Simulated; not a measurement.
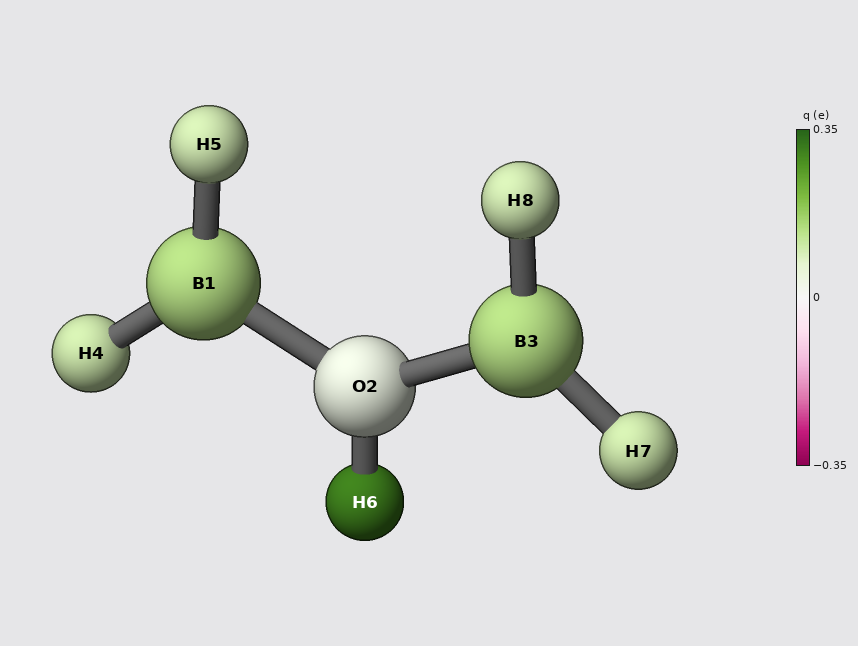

Atoms are coloured by their Mulliken charges. State: charge +1, singlet. The computed structure is the end point of a PBE-D4/def2-SVP optimisation. No frequency run is at hand to confirm it as a minimum. Method: RKS PBE-D4/def2-SVP.

List the Mulliken charges.

```tsv
atom	value (e)
B1	0.14
O2	0.03
B3	0.14
H4	0.10
H5	0.09
H6	0.30
H7	0.10
H8	0.09
```

Mulliken values depend strongly on the basis set and can even reverse the polarity of a bond.

The run behind this (8 atoms in its input) took 13 s on 2 threads of Arm Neoverse V1. The host was shared, so the time is rough. The program was a development build.
